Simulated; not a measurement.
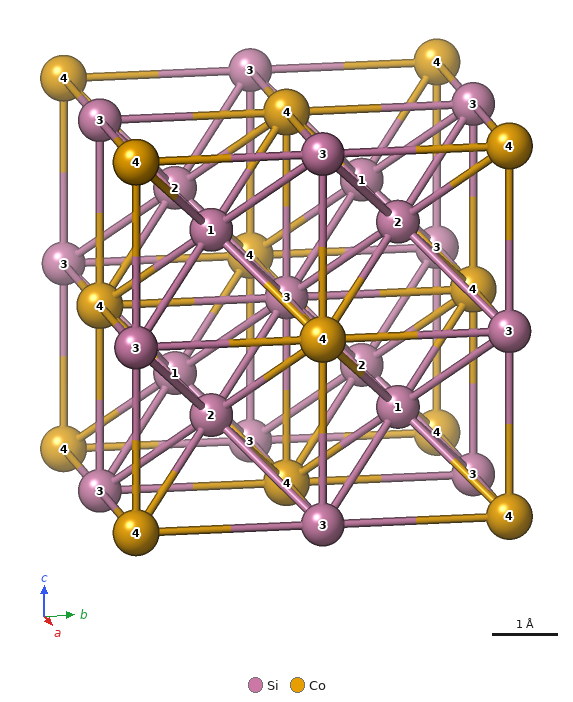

Fig. 1: The structure (ball-and-stick view of the cell 4 times as large as that of the calculation, set on its symmetry axes, seen slightly off an axis; atoms are numbered from 1 in the order of the input).

# CoSi$_{3}$: single-point calculation

CoSi$_{3}$ (4 atoms in the cell), computed with DFT PBE, scalar-relativistic, plane waves, PAW, spin-polarised.

The structure was built on a prototype by a generator; it need not be a known phase. Figures and captions count atoms from 1; the log counts them from 0 in places.

Input file
```yaml
crystal:
  lattice:
    - [0.0, 2.9254946308, 2.9254946308]
    - [2.9254946308, 0.0, 2.9254946308]
    - [2.9254946308, 2.9254946308, 0.0]
  atoms:
    - { symbol: Si, position: [0.25, 0.25, 0.25] }
    - { symbol: Si, position: [0.75, 0.75, 0.75] }
    - { symbol: Si, position: [0.5, 0.5, 0.5] }
    - { symbol: Co, position: [0.0, 0.0, 0.0], spin: 2.0 }
basis:
  ecutwfc: 420
kpoints:
  mp_grid: { grid: [6, 6, 6] }
hamiltonian:
  xc: pbe
scf:
  occupations: { method: gaussian, width: 0.1 }
  lower_state_search: "off"
output:
  forces: true
  stress: true
  eigenvalues: true
  populations: true
magnetization:
  spin_polarized: true
```

Run as:
```bash
dft run input.yaml --threads 1 --pin off --max-ram 2560MiB --backend cpu --events-out ev --progress --plain --runs-dir out
```

What the program printed
```
Engine: dft, x86_64-unknown-linux-gnu
Pseudopotentials: kind: paw
Pseudopotential: Si, paw, valence charge 4, recommended cutoff 420 eV (normal), Si.paw
Pseudopotential: Co, paw, valence charge 17, recommended cutoff 420 eV (normal), Co.paw
Functional definition: PBE
  parameter kappa = 0.804
  parameter beta = 0.06672455060314922
  exchange = pbe_x(kappa = kappa, mu = beta*pi^2/3)
  correlation = pbe_c(beta = beta)
Crystal: 4 atoms, lattice volume = 50.076 Å³
Basis set: ecut = 420 eV, 941 PW (Γ), exchange–correlation on 60×60×60 points (8 copies of the dense FFT grid, shifted against one another)
Bands: 20, of which v1, the nominal top of the filled ones, is band 15 counted from 1 (14 counted from 0)
Symmetry: 48 space group operations
Space group: Fm-3m (ITA 225), of the structure as read, at distance tolerance 3.7e-5 Å
Magnetic group: BNS 225.116 (UNI 1618), of the structure as read, at distance tolerance 3.7e-5 Å
k-points: 16 of 216
Non-local potential: Si, projectors of the file, l = 0: 2, l = 1: 2, l = 2: 2
Non-local potential: Co, projectors of the file, l = 0: 3, l = 1: 2, l = 2: 3, l = 3: 1
PAW form: soft (Blöchl's): semilocal exchange-correlation on the pseudo side does not see the compensation charge
PAW one-centre angular grid: Si, 110 points (default); XC on 64 Gauss nodes
PAW one-centre angular grid: Co, 590 points (default); XC on 64 Gauss nodes
Initial density: superposition of atomic densities (chi_scale 0.1, normalization cell)
Starting moments: Σ|m| = 2 μB on 1 of 4 sites
Initial wavefunctions: pseudopotential atomic-orbital guess
Functional: x = pbe(κ = 0.804, μ = 0.2195149727645171), c = pbe(β = 0.06672455060314922)
SCF iter   1: F=—  HF=-7033.079558 eV  |F-HF|=—  |Δ(HF+E_count)|=         —  Δρ=1.38e-1 (↑1.99e-2 ↓1.38e-1)  dr2=9.60e0  dr2_m=2.34e0  M=0.591 μB ∫|m|=0.845 μB  β_m=0.30  ethr=3.10e-3  ⟨swp⟩=5.4  Hψ=2994  notcnv=0
preconditioner: auto → Kerker (q_TF=auto, 2.491 Å⁻¹)  [metal: Δε(μ)=0.019 eV  Ē_g=7.858 eV  σ=0.100 eV  W_gap=0.10  n_scr=14 (ndim 8)  ℏωp=24.0 eV  f_vac=0.000  D(μ)=2.33/eV (n_scr^D=14)]
spin=Collinear: Kerker preconditioning applied to the charge; magnetization (m = ρ↑ − ρ↓) channel mixes plain (no charge-response kernel on spin).
SCF iter   2: F=—  HF=-7032.953816 eV  |F-HF|=—  |Δ(HF+E_count)|=   1.26e-1  Δρ=1.00e-1 (↑1.00e-1 ↓4.84e-2)  dr2=6.09e0  dr2_m=3.73e-1  M=0.868 μB ∫|m|=1.227 μB  β_m=0.30  ethr=3.10e-3  ⟨swp⟩=2.9  Hψ=1579  notcnv=0  defer=24
SCF iter   3: F=—  HF=-7032.509296 eV  |F-HF|=—  |Δ(HF+E_count)|=   4.45e-1  Δρ=4.48e-2 (↑2.88e-2 ↓4.48e-2)  dr2=7.35e-1  dr2_m=5.64e-1  M=0.688 μB ∫|m|=0.974 μB  β_m=0.30  ethr=3.10e-3  ⟨swp⟩=2.5  Hψ=1347  notcnv=0  defer=25
SCF iter   4: F=—  HF=-7032.432004 eV  |F-HF|=—  |Δ(HF+E_count)|=   7.73e-2  Δρ=4.14e-2 (↑4.14e-2 ↓5.39e-3)  dr2=8.02e-1  dr2_m=2.01e-1  M=0.709 μB ∫|m|=1.041 μB  β_m=0.30  ethr=2.53e-3  ⟨swp⟩=2.4  Hψ=1169  notcnv=0  defer=23
SCF iter   5: F=—  HF=-7032.404163 eV  |F-HF|=—  |Δ(HF+E_count)|=   2.78e-2  Δρ=2.39e-2 (↑2.39e-2 ↓1.78e-2)  dr2=2.18e-2  dr2_m=1.99e-1  M=0.640 μB ∫|m|=0.948 μB  β_m=0.30  ethr=2.53e-3  ⟨swp⟩=1.8  Hψ=878  notcnv=0  defer=22
SCF iter   6: F=—  HF=-7032.419024 eV  |F-HF|=—  |Δ(HF+E_count)|=   1.49e-2  Δρ=2.20e-2 (↑2.20e-2 ↓1.35e-2)  dr2=3.43e-2  dr2_m=1.45e-1  M=0.609 μB ∫|m|=0.905 μB  β_m=0.30  ethr=7.51e-5  ⟨swp⟩=1.6  Hψ=873  notcnv=0  defer=22
SCF iter   7: F=—  HF=-7032.426623 eV  |F-HF|=—  |Δ(HF+E_count)|=   7.60e-3  Δρ=1.76e-2 (↑1.47e-2 ↓1.76e-2)  dr2=3.21e-3  dr2_m=1.19e-1  M=0.577 μB ∫|m|=0.849 μB  β_m=0.30  ethr=7.51e-5  ⟨swp⟩=1.5  Hψ=710  notcnv=0  defer=22
Mixer restart at iter 7: flushing history
spin-set hold released at iteration 7 (site moments contracting): the magnetisation degrees of freedom join the quasi-Newton model from the next iteration; the mixer history was flushed
SCF iter   8: F=—  HF=-7032.434639 eV  |F-HF|=—  |Δ(HF+E_count)|=   8.02e-3  Δρ=1.38e-2 (↑1.38e-2 ↓1.36e-2)  dr2=5.33e-5  dr2_m=8.61e-2  M=0.556 μB ∫|m|=0.815 μB  β_m=0.48  ethr=1.11e-5  ⟨swp⟩=1.5  Hψ=724  notcnv=0  defer=22
SCF iter   9: F=—  HF=-7032.481174 eV  |F-HF|=—  |Δ(HF+E_count)|=   4.65e-2  Δρ=2.62e-2 (↑7.38e-3 ↓2.62e-2)  dr2=4.21e-1  dr2_m=4.18e-2  M=0.435 μB ∫|m|=0.628 μB  β_m=0.65  ethr=1.84e-7  ⟨swp⟩=3.9  Hψ=1778  notcnv=0  defer=23
SCF iter  10: F=—  HF=-7032.455987 eV  |F-HF|=—  |Δ(HF+E_count)|=   2.52e-2  Δρ=2.39e-3 (↑2.39e-3 ↓1.66e-3)  dr2=4.45e-3  dr2_m=2.68e-4  M=0.414 μB ∫|m|=0.553 μB  β_m=0.82  ethr=1.84e-7  ⟨swp⟩=3.7  Hψ=1962  notcnv=0  defer=21
SCF iter  11: F=—  HF=-7032.456873 eV  |F-HF|=—  |Δ(HF+E_count)|=   8.86e-4  Δρ=2.05e-3 (↑2.05e-3 ↓1.85e-3)  dr2=5.53e-3  dr2_m=3.03e-5  M=0.410 μB ∫|m|=0.531 μB  β_m=0.91  ethr=1.84e-7  ⟨swp⟩=2.0  Hψ=1233  notcnv=0  defer=22
SCF iter  12: F=—  HF=-7032.456680 eV  |F-HF|=—  |Δ(HF+E_count)|=   1.93e-4  Δρ=4.10e-4 (↑4.10e-4 ↓3.15e-4)  dr2=1.96e-4  dr2_m=2.25e-6  M=0.398 μB ∫|m|=0.507 μB  β_m=0.77  ethr=1.84e-7  ⟨swp⟩=2.1  Hψ=1101  notcnv=0  defer=22
SCF iter  13: F=—  HF=-7032.456670 eV  |F-HF|=—  |Δ(HF+E_count)|=   9.80e-6  Δρ=2.11e-4 (↑9.57e-5 ↓2.11e-4)  dr2=3.24e-5  dr2_m=2.26e-6  M=0.395 μB ∫|m|=0.503 μB  β_m=0.88  ethr=1.84e-7  ⟨swp⟩=2.3  Hψ=906  notcnv=0  defer=22
SCF iter  14: F=—  HF=-7032.456670 eV  |F-HF|=—  |Δ(HF+E_count)|=   5.55e-8  Δρ=3.48e-5 (↑2.72e-5 ↓3.48e-5)  dr2=1.26e-8  dr2_m=4.37e-7  M=0.395 μB ∫|m|=0.501 μB  β_m=0.94  ethr=1.12e-7  ⟨swp⟩=1.6  Hψ=671  notcnv=0  defer=22
iter 15 did not close the SCF: its close was put off for a magnetic moment that had not settled (scf_convergence_deferred on its scf_iter line)
SCF iter  15: F=-7032.456670 eV  HF=-7032.456670 eV  |F-HF|=3.14e-8  |Δ(HF+E_count)|=   3.62e-7  Δρ=1.26e-5 (↑1.26e-5 ↓3.80e-6)  dr2=4.43e-8  dr2_m=2.74e-8  M=0.394 μB ∫|m|=0.500 μB  β_m=0.97  ethr=4.35e-11  ⟨swp⟩=7.8  Hψ=2901  notcnv=0
SCF iter  16: F=-7032.456670 eV  HF=-7032.456670 eV  |F-HF|=1.73e-10  |Δ(HF+E_count)|=   1.89e-8  Δρ=7.83e-7 (↑7.83e-7 ↓4.07e-7)  dr2=2.18e-10  dr2_m=1.29e-10  M=0.394 μB ∫|m|=0.500 μB  ethr=4.35e-11  ⟨swp⟩=1.8  Hψ=1985  notcnv=0
SCF 1 converged in 16 iterations: F = -7032.456670 eV  dr2 = 2.18e-10
  greatest PAW one-centre occupation: 1.001 electrons in one spin orbital (limit 2), on the Co atom at site 3 (counted from 0), in its partial waves of l = 1
```

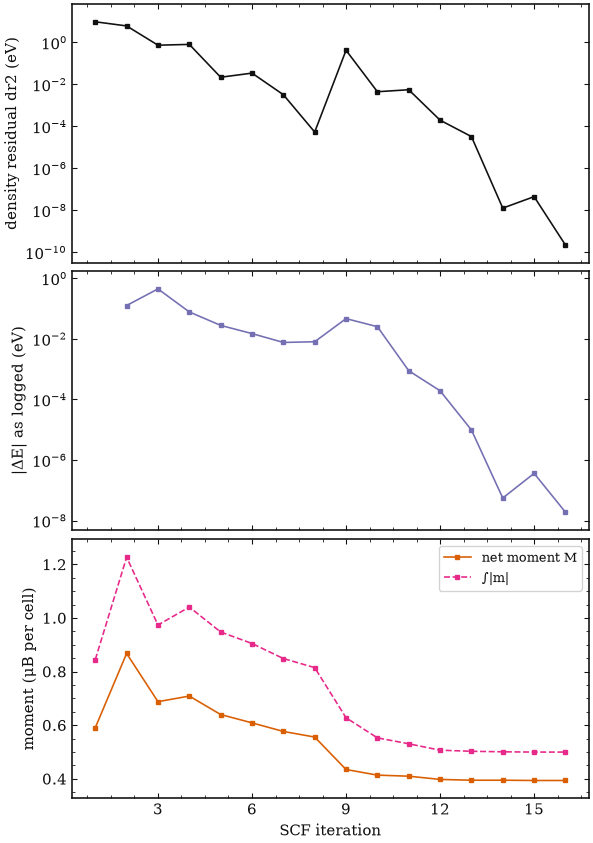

Fig. 2: Convergence of the self-consistent field: density residual dr2, size of the energy change and magnetic moment against the SCF iteration. The residual falls unevenly and jumps up by a factor of two or more 2 times on the way down. The net moment goes from 0.6 to 0.4 μB per cell.

```
SCF converged after 16 iterations
Magnetization: 0.3937 μB (14.6968 up, 14.3032 down)
Absolute magnetization: 0.4996 μB (∫|ρ↑−ρ↓|, with the PAW one-centre terms)
Spin contamination: 0.0096 ħ² per cell (⟨S²⟩ above its minimum at these occupations)
Per-site moments (μB) at R_I (Å): [(0.004370753901587907, 1.0450904759244581), (0.0043707539015879525, 1.045090475924458), (0.012251279887240993, 1.0450904759244581), (0.4018217132479059, 1.045090475924458)]
Free energy (F): -7032.456670 eV
Harris-Foulkes:  -7032.456670 eV  (|F-HF|=1.73e-10)
Internal energy: -7032.447057 eV  (E = F + TS)
E sigma→0 (E₀):  -7032.451863 eV
Entropy (-TS):   -0.009614 eV (-2.403 meV/atom)
Fermi energy:    13.658891 eV
--- Per-component energies (eV) ---
  E_band       = -239.433297
  E_kinetic    = 583.528436
  E_local      = -4110.067764  (includes V_loc(G=0)·N_el)
  E_nonlocal   = 533.888335
  E_hartree    = 1801.817786
  E_xc         = -329.427579
  E_vxc        = -351.817306  (∫ρ·V_xc dr)
  E_paw        = -3054.048264  (= ΣΔE_a)
  E_vpaw       = -498.601853  (= ΣTr[D̂ρ^β])
  E_aug_tail   = 0.000094  (compensation charges beyond the density's cutoff)
  E_ewald      = -2458.138101
  E_smearing   = -0.009614  (= −TS)
  E_closure    = -0.000000  (closes the sum)
  Σ components = -7032.456670   (vs F -7032.456670, Δ=0.00e0)
--- Forces (eV/Å), atoms counted from 1 ---
  atom   1  Si    -0.00000000     0.00000000    -0.00000000
  atom   2  Si     0.00000000     0.00000000    -0.00000000
  atom   3  Si     0.00000000    -0.00000000    -0.00000000
  atom   4  Co    -0.00000000     0.00000000     0.00000000
  max |Σ_I F_I| component: 4.63e-17 eV/Å
--- Stress (GPa, compression-positive) ---
        4.133901       0.000000       0.000000
       -0.000000       4.133901      -0.000000
        0.000000       0.000000       4.133901
  P = ⅓ Tr σ = 4.1339 GPa (41.339 kbar)
--- Band table (eV; the first three rows and the last of 32) ---
  k-point 0 ↑: bands = ["-81.5298", "-44.8354", "-44.8354", "-44.8354", "-0.9155", "9.1186", "9.1186", "9.1186", "10.9424", "11.2681", "11.2681", "11.3656", "11.3656", "11.3656", "13.4818", "14.4793", "14.4793", "14.4793", "15.7715", "15.7715"]
  k-point 1 ↑: bands = ["-81.5298", "-44.8355", "-44.8354", "-44.8354", "-0.5662", "7.1996", "9.0086", "9.0086", "10.3909", "10.6089", "10.6089", "12.1786", "12.3663", "12.3663", "13.4316", "13.9803", "13.9803", "15.5201", "15.6317", "15.6317"]
  k-point 2 ↑: bands = ["-81.5298", "-44.8358", "-44.8354", "-44.8354", "0.4584", "4.5661", "8.7141", "8.7141", "9.8470", "10.6825", "10.6825", "11.5624", "12.3330", "12.3330", "13.4693", "13.4693", "14.3532", "16.9160", "16.9160", "16.9705"]
  k-point 15 ↓: bands = ["-81.0456", "-44.3638", "-44.3636", "-44.3635", "3.4033", "3.4297", "4.6589", "6.3027", "9.4419", "11.3173", "11.4302", "11.8377", "12.2676", "13.3241", "13.8850", "15.2126", "16.3738", "17.9717", "19.6863", "20.1983"]
--- Löwdin populations: 4 sites ---
  site symbol       q [e]    m [muB]
     0     Si      3.9822     0.0030
     1     Si      3.9822     0.0030
     2     Si      3.9667     0.0161
     3     Co     16.5613     0.3863
  spilling = 0.017506 (of n_electrons = 29.000000)
```

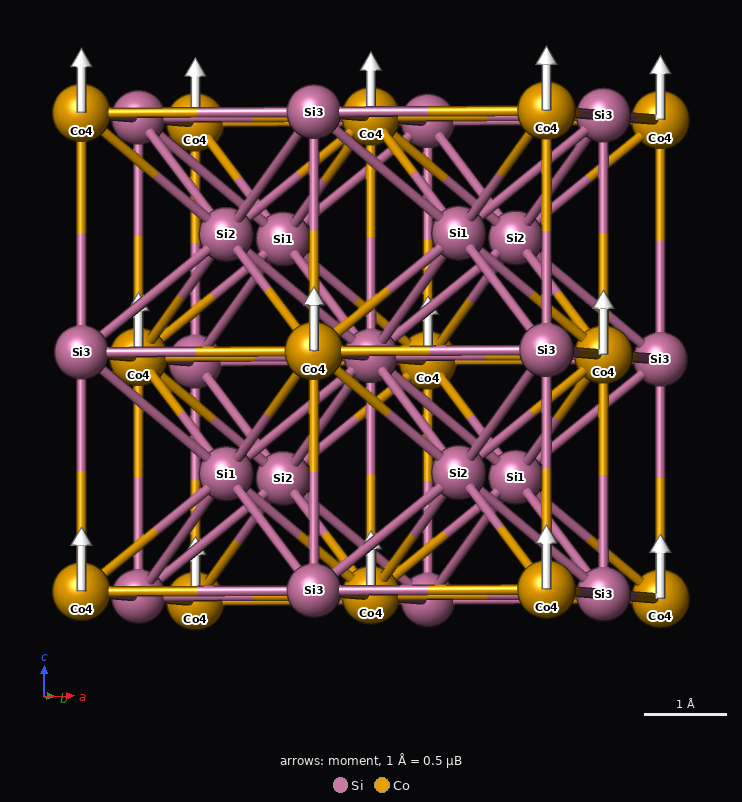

Fig. 3: Magnetic moments of the sites as white arrows (ball-and-stick view of the cell 4 times as large as that of the calculation, set on its symmetry axes, seen at an oblique angle; atoms are numbered from 1 in the order of the input); small moments hardly show. The run is collinear, so the axis drawn is arbitrary. Site moments: Co4 (0.40 μB). They are counted near the atoms and needn't add up to the moment of the cell.

Summary

| quantity | value |
| --- | --- |
| outcome | converged |
| space group (tolerance 0.01 Å) | Fm-3m (225) |
| electrons treated | 29 |
| free energy | −7032.4567 eV |
| Fermi energy | 13.659 eV |
| gap on the k-point mesh | none (metallic) |
| net moment of the cell | 0.39 μB |
| integrated absolute moment | 0.50 μB |
| pressure | 4.13 GPa |
| largest force (length of the vector) | under 0.001 eV/Å |
| hardware | 1 thread of Intel Xeon @ 2.50GHz (Skylake/Cascade Lake), 12 GiB of memory available, shared host |
| wall time | 5.4 s |
| peak memory | 0.38 GiB |
